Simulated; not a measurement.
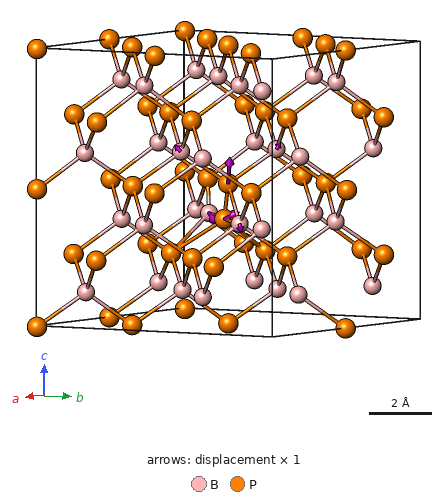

A relaxation of a defect cell of composition B32P33. The starting structure is drawn; purple arrows show the displacements, at their true length.

The picture is a ball-and-stick view of the cell of the calculation (origin shifted), seen from a free direction.

Computed with DFT, PBEsol, PAW, plane waves. Settings: plane-wave cutoff 420 eV; k-point mesh 1 × 1 × 1; mesh shifted by (0.25, 0.25, 0.25); collinear spin; atoms relaxed in a fixed cell; force threshold 0.03 eV/Å; at most 80 steps.

Q: What happened in the run?

A: The atom that moves furthest is a P atom (1.07 Å roughly along [1 1 2]). Largest moves by element: P 1.07 Å, B 0.90 Å. The lattice vectors keep their values. Some distances before and after: B–P 3.704 → 2.665 Å, B–B 2.114 → 3.039 Å, P–P 2.177 → 2.968 Å, P–P 3.175 → 2.399 Å. Bond angles that change, for instance: P–B–P 60.5° → 104.3°, B–P–P 122.6° → 84.1°, B–P–B 178.8° → 140.5°. Over 12 accepted moves (14 points after the start) the energy falls by 33.696 eV per cell of the calculation. The largest force component goes from 84 to 0.029 eV/Å. The line search rejected the trial steps at points 10, 13 of the run. The run took 16 s on 1 × NVIDIA GB300 Max-Q with 8 threads of Arm Neoverse-V2, peak memory 1.8 GiB.
